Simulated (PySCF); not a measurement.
**C₂H₇FSSi (SMILES FCC[SiH2]S): density, localisation and related maps**

```yaml
atoms:
  - { symbol: F, position_ang: [-1.1737, -1.0584, 1.5505] }
  - { symbol: C, position_ang: [-1.4019, -0.7881, 0.2202] }
  - { symbol: C, position_ang: [-0.8113, 0.5613, -0.1461] }
  - { symbol: Si, position_ang: [1.0630, 0.6297, 0.1661] }
  - { symbol: S, position_ang: [1.9140, -0.6729, -1.3250] }
  - { symbol: H, position_ang: [-0.9359, -1.5994, -0.3480] }
  - { symbol: H, position_ang: [-2.4883, -0.8134, 0.0811] }
  - { symbol: H, position_ang: [-1.0353, 0.7527, -1.1954] }
  - { symbol: H, position_ang: [-1.3083, 1.3337, 0.4407] }
  - { symbol: H, position_ang: [1.5698, 1.9768, -0.0791] }
  - { symbol: H, position_ang: [1.4304, 0.1268, 1.4819] }
  - { symbol: H, position_ang: [3.1787, -0.4495, -1.0108] }
```

Geometry: GFN2-xTB.

Level of theory: PBE0/pcSseg-1, SCF density, gas phase, non-relativistic in PySCF.

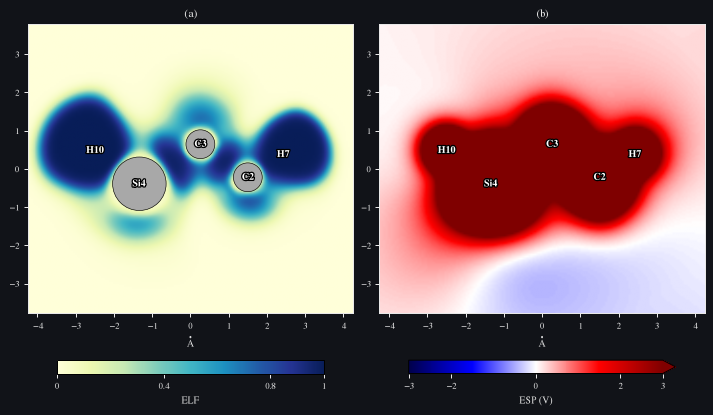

Figure 1. (a) electron localisation function; (b) electrostatic potential on the plane of atoms C3, Si4 and H10. Grey discs cover the atomic cores in the ELF map.

Question: Read the bonding off the picture.

Answer: Atoms in the plane: C, Si and H.
C–C (1.52 Å): the ELF peaks at about 0.95 between the atoms, as expected for a covalent bond.
C–Si (1.90 Å): the ELF peaks at about 0.95 between the atoms, as expected for a covalent bond.
C–H (1.10 Å): the ELF climbs to about 1 towards the hydrogen, as it does in any bond to H: a covalent bond by its length.
Si–H (1.46 Å): the ELF climbs to about 1 towards the hydrogen.
In this plane, outside the dense part of the molecule, the potential is most negative (−0.4 V) near H11, which lies off the plane.

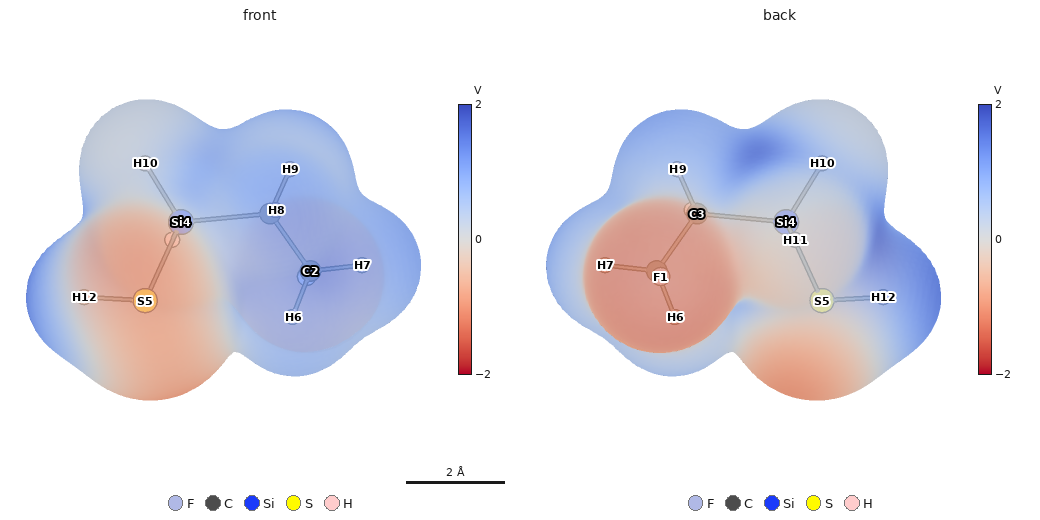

Figure 2. The molecular electrostatic potential painted on the density surface at 0.002 e/bohr³, seen from the front and from behind; red is negative and blue positive.

Question: Which sites attract a positive test charge, and which a negative one?

Answer: A positive charge is drawn to the negative regions and a negative charge to the positive ones. The most negative region (about −1.1 V) lies over F1, the most positive (about +1.5 V) over Si4 and H12.

Question: What dipole moment does the calculation give?

Answer: Its dipole moment is 1.55 D.

The PBE0/pcSseg-1 NMR shielding run behind this (12 atoms in its input) needed 18 s on one thread of Intel Xeon Platinum 8488C, with a peak memory of 0.65 GiB. The host was shared with other jobs, which can slow a run.
